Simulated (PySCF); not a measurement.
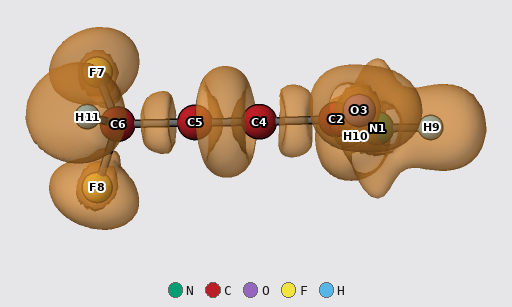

*C4H3F2NO. Isosurface of the electron localisation function at 0.75 (orange), seen from one side. Only the valence region is drawn (cores and ρ < 0.01 e/Å³ removed).*

Geometry: GFN2-xTB.

The calculation used B3LYP/pcSseg-1, SCF density, in a benzene solvent model, non-relativistic (PySCF 2.14.0).

| atom | x (Å) | y (Å) | z (Å) |
| --- | --- | --- | --- |
| N | 2.2948 | 0.0948 | -0.9570 |
| C | 1.7216 | -0.3712 | 0.1741 |
| O | 2.3151 | -0.9115 | 1.0750 |
| C | 0.2812 | -0.1561 | 0.2079 |
| C | -0.9040 | -0.0456 | 0.3718 |
| C | -2.3453 | 0.1401 | 0.4676 |
| F | -2.6709 | 1.4547 | 0.3920 |
| F | -2.9827 | -0.4730 | -0.5609 |
| H | 3.2897 | -0.0080 | -1.0722 |
| H | 1.7594 | 0.5390 | -1.6818 |
| H | -2.7534 | -0.2605 | 1.4115 |

Question: Identify the bonds, lone pairs and shells in this picture.

Answer: The surface consists of three regions between bonded C–C atoms (shared pairs), one region around a hydrogen nucleus, two regions on F in which the atom's valence shell and bonds are merged, one region on O in which the atom's valence shell and bonds are merged and one joined region spread over several atoms (H, N), in which their bonds and any lone pairs are merged.

Values along some short contacts:
C–C (1.20 Å): the ELF peaks at about 0.85 between the atoms; a multiple bond. C–O (1.21 Å): the ELF peaks at about 0.85 between the atoms (a short, multiple covalent bond).

Cost: the B3LYP/pcSseg-1 NMR shielding run behind this (11 atoms in its input) took 17 s of wall time on one thread of Arm Neoverse V2, with a peak memory of 0.71 GiB. The host was shared with other jobs, which can slow a run.
